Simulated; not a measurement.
# CaTiO₃: a phonon dispersion with imaginary modes

CaTiO₃ in the cubic space group Pm3̄m; a = 3.841 Å. The plot shows phonons computed with PBEsol from force constants that density-functional perturbation theory gave on 4 × 4 × 4 wavevectors, at the computed lattice constants.

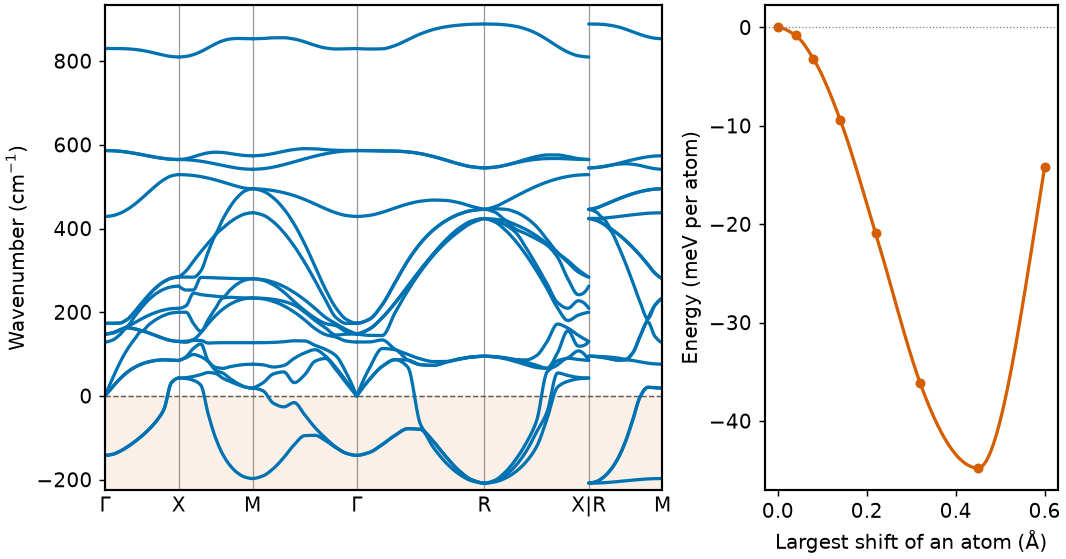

What lies below zero in the plot are imaginary frequencies. Three branches dip below zero; the softest mode has 208i cm⁻¹, at R. A static lattice of this kind isn't a minimum of the energy with PBEsol: displacing the atoms along the softest mode lowers it. In it O has 100 % of the kinetic energy. The right-hand panel shows the energy as the atoms are moved along this pattern in the fixed cell: it falls to −44.8 meV per atom at a shift of about 0.45 Å and then rises again, one side of a double well. Interpolated over the whole Brillouin zone, roughly 13 % of the modes are imaginary.

Run time: 6.2 min on 8 threads of Intel Xeon at 2.70GHz, shared host (DFPT phonons, PBEsol, CaTiO3, 5 atoms, k-mesh 8×8×8, cutoff 420 eV, q-mesh 4×4×4).
